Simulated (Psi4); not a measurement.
# M06-L/def2-TZVP (core potential, sweep point 4) run of CdFH2N (SMILES [NH2][Cd][F])

We compute a structure relaxation of CdFH2N. 

The calculation is run with Psi4 1.11.

## 1. The molecule

CdFH2N has 5 atoms, charge 0, and is taken as a singlet. As SMILES, `[NH2][Cd][F]`. The coordinates come from a PBE0-D4/def2-TZVP relaxation. The run starts from this shape.

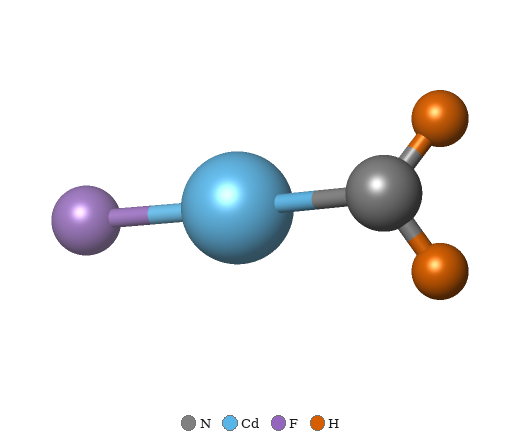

Viewed from a chosen angle; nitrogen grey, cadmium blue, fluorine purple, hydrogen orange.

## 2. A geometry optimisation at M06-L/def2-TZVP (core potential, sweep point 4)

Contents of job.inp:

```
memory 1.6 GB

molecule mol {
  N     -0.333400     0.922000    -0.346300
  Cd     0.604700    -0.740300     0.245400
  F      1.652200    -2.274900     0.787100
  H     -0.955600     0.728600    -1.123800
  H     -0.917900     1.290800     0.396200
  symmetry c1
}

set {
  basis def2-TZVP
  puream true
  scf_type pk
  dft_radial_points 50
  dft_spherical_points 194
  g_convergence gau_tight
  geom_maxiter 50
}

optimize("m06-l")
```

The run is started by

```sh
$ psi4 -i job.inp -o job.out -n 1
```

job.out:

```text
Psi4 1.11 release

gradient() will perform analytic gradient computation.

   => Loading Basis Set <=

    Name: DEF2-TZVP
    Role: ORBITAL
    Keyword: BASIS

    !!!  WARNING: ECP capability is in beta. Please check occupations closely.  !!!

         ---------------------------------------------------------
                                   SCF
                              RKS Reference
                        1 Threads,   1525 MiB Core
         ---------------------------------------------------------

  ==> Geometry <==

    Molecular point group: c1
    Full point group: C1

    Geometry (in Angstrom), charge = 0, multiplicity = 1:

       Center              X                  Y                   Z               Mass
    ------------   -----------------  -----------------  -----------------  -----------------
         N           -0.962660218278     1.678081924479    -0.596923472428    14.003074004430
         CD          -0.024560218278     0.015781924479    -0.005223472428   113.903365090000
         F            1.022939781722    -1.518818075521     0.536476527572    18.998403162730
         H           -1.584860218278     1.484681924479    -1.374423472428     1.007825032230
         H           -1.547160218278     2.046881924479     0.145576527572     1.007825032230

  Running in c1 symmetry.

[... 132 lines left out ...]
   @RKS iter SAD:  -322.64829045579347   -3.22648e+02   0.00000e+00
[... 52 lines left out ...]
    One-Electron Energy =                -737.9046498724846970
[... 288 lines left out ...]
   @RKS iter   1:  -323.74593214517665   -5.06737e-03   8.64470e-05 DIIS
[... 31 lines left out ...]
    Total Energy =                       -323.7459775491096821
[... 231 lines left out ...]
   @RKS iter   7:  -323.74606818218206   -5.50131e-10   4.88393e-08 DIIS
[... 135 lines left out ...]
	Measures of convergence in internal coordinates in au.
[... 141 lines left out ...]
    Nuclear Repulsion Energy =            111.8042480505076242
[... 231 lines left out ...]
   @RKS iter   1:  -323.74610997015981   -1.14754e-04   2.12786e-06 DIIS
[... 45 lines left out ...]
 Dipole Y            :         -3.0953057            3.6737036            0.5783979
[... 197 lines left out ...]
    One-Electron Energy =                -735.7208238648537417
[... 231 lines left out ...]
   @RKS iter   2:  -323.74611058849456   -3.28328e-10   5.22868e-07 DIIS
[... 108 lines left out ...]
    Weights Tolerance      =       1.00E-15
[... 47 lines left out ...]
	                                 ==> Convergence Check <==

	Measures of convergence in internal coordinates in au.

	Criteria marked as inactive (o), active & met (*), and active & unmet ( ).

	----------------------------------------------------------------------------------------------
	   Step    Total Energy     Delta E     Max Force     RMS Force      Max Disp      RMS Disp
	----------------------------------------------------------------------------------------------
	  Convergence Criteria              o    1.50e-05 *    1.00e-05 *    6.00e-05 *    4.00e-05 *
	----------------------------------------------------------------------------------------------
	     7    -323.74611059   -2.01e-07 o    4.46e-06 *    1.81e-06 *    4.04e-05 *    1.47e-05 *  ~
	----------------------------------------------------------------------------------------------

Next Geometry in Ang
	Fragment 1 (Ang)

	    N  -0.9571564311   1.7082943647  -0.6082117886
	   Cd  -0.0260870317   0.0153937437  -0.0050482233
	    F   1.0290775726  -1.5377179611   0.5433307037
	    H  -1.5934249344   1.4781214432  -1.3655344840
	    H  -1.5560438002   2.0363358566   0.1435046211

    Final optimized geometry and variables:
    Molecular point group: c1
    Full point group: C1

    Geometry (in Angstrom), charge = 0, multiplicity = 1:

    N           -0.957156794265     1.708289272776    -0.608209922503
    CD          -0.026109523284     0.015371091531    -0.005039032177
    F            1.029097570412    -1.537713535736     0.543328421783
    H           -1.593423544397     1.478132594050    -1.365540133219
    H           -1.556042333249     2.036348024445     0.143501494963

    Psi4 run time: 0:01:24.65

[set-up sections that repeat, and orbital energies of the middle runs, are left out above]
```

The script printed:

```text
Optimizer: Optimization complete!
```

It took 86 s on 1 thread of Intel Xeon Platinum 8488C (Sapphire Rapids), shared host; peak memory 0.69 GiB.

The path in brief:

```
step  energy from the first frame kept (eV)  largest force (eV/Å)
   0                                 0.0000                0.3526
   1                                -0.0112                0.1163
   2                                -0.0136                0.0613
   3                                -0.0147                0.0343
   4                                -0.0148                0.0328
   5                                -0.0148                0.0329
   6                                -0.0148                0.0329
```

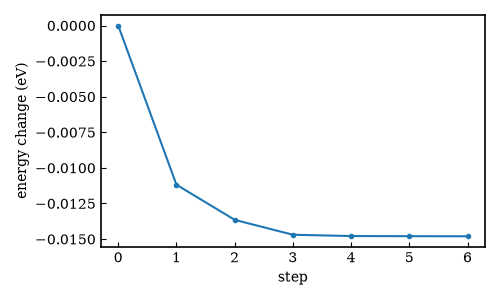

Energy along the run.

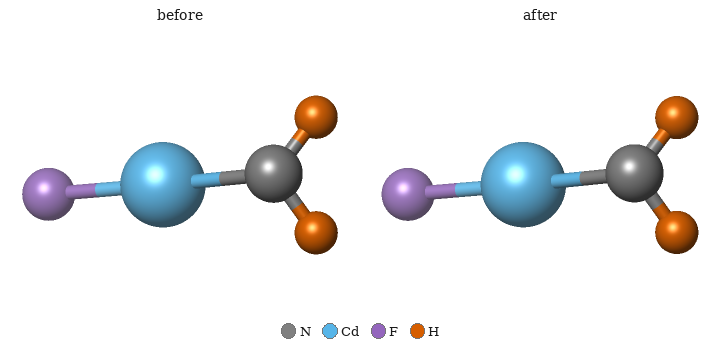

Before and after, at one scale.

After the run. Bond lengths: N1–Cd2 2.024 Å, Cd2–F3 1.956 Å, N1–H4 1.016 Å, N1–H5 1.016 Å. Angles: N1–Cd2–F3 174.7°, Cd2–N1–H4 108.7°, Cd2–N1–H5 108.7°, H4–N1–H5 104.8°.

## 3. What came out

Level: M06-L/def2-TZVP (core potential, sweep point 4).

| quantity | value |
| --- | --- |
| total energy at the end | -323.74611 Eh |
| dipole moment | 2.91 D |
| HOMO energy | -6.38 eV |
| LUMO energy | -2.01 eV |
| HOMO–LUMO gap | 4.37 eV |

In words: At the final geometry: Bond lengths: N1–Cd2 2.024 Å, Cd2–F3 1.956 Å, N1–H4 1.016 Å, N1–H5 1.016 Å. Angles: N1–Cd2–F3 174.7°, Cd2–N1–H4 108.7°, Cd2–N1–H5 108.7°, H4–N1–H5 104.8°. The optimisation took 7 steps and changed the energy by -0.015 eV.
